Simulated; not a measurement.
# Electrostatic potential of Pb(321)

A slab of Pb(321) between vacuum on both sides (PBE, 10 × 8 k-points in the plane). The curve is the electrostatic potential energy of an electron, averaged over planes parallel to the surface; zero is the Fermi level.

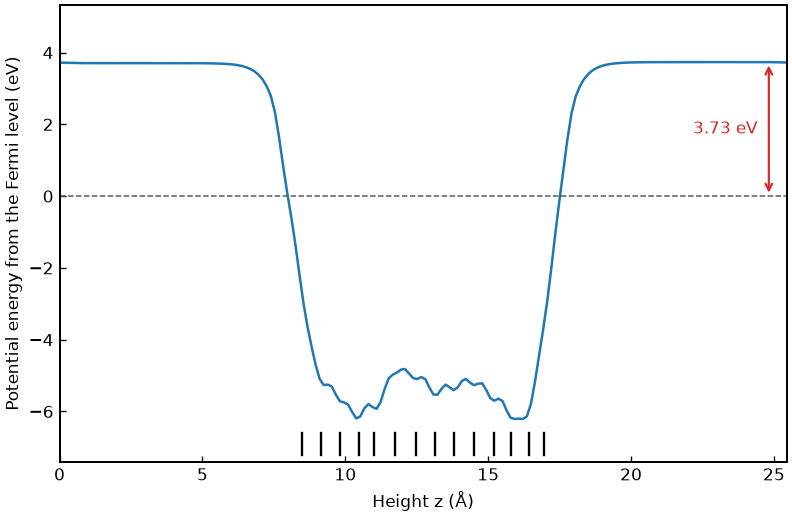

Away from the slab the potential is flat, and its height above the Fermi level is the work function: 3.73 eV on the upper face and 3.70 eV on the lower one. The ticks at the foot mark the 14 atomic layers, 8.4 Å from the first to the last. Near the lower face the layers keep the bulk's spacing, near the upper one they are relaxed. Near the atoms the curve depends on how their cores are smoothed; only its flat parts count here.

Values given without a source come from calculations.

Run time: 8.5 min on 4 threads of Arm Neoverse N1, shared host (SCF and DOS, PBE, Pb, 14 atoms, k-mesh 10×8×1, cutoff 420 eV).
